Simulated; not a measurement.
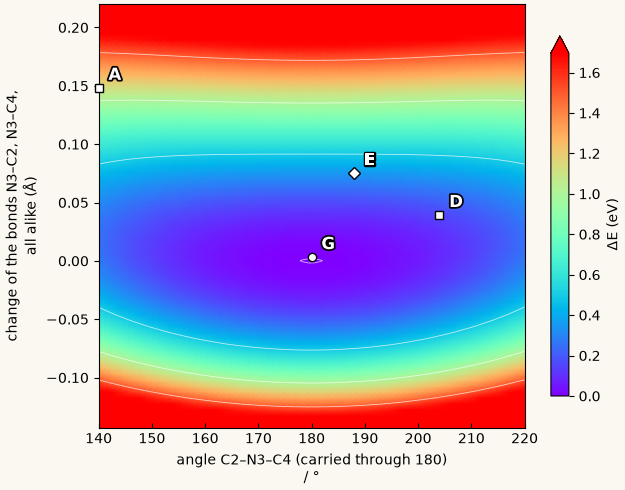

Cu(CNMe)(SH) (C₂H₄CuNS). 
- First axis: angle C2–N3–C4 (carried through 180). Second axis: change of the bonds N3–C2, N3–C4, all alike.
- Nothing is relaxed (all other coordinates rigid).
- The scan uses an 11 × 11 grid.
- Points are written as (first, second).
- Energies: eV, counted from the lowest grid point.
- The calculation used RKS PBE-D4/def2-SVP.

Drawn: a smooth colour map with a few white contour lines, one colour for all values above the top of the scale, lettered points. Between grid points the surface is interpolated.

Q: Is A the lowest point of the computed grid?

A: No. A lies 1.12 eV above the lowest grid point, which is at (180°, 0.003 Å).

Q: Rank the lettered points by energy, lowest first.

A: G (0.00 eV), D (0.15 eV), E (0.35 eV), A (1.12 eV).

Cost: the run behind this (9 atoms in its input) took 19 min on one thread of Arm Neoverse N1. The host was shared, so the time is rough. The program was a development build.
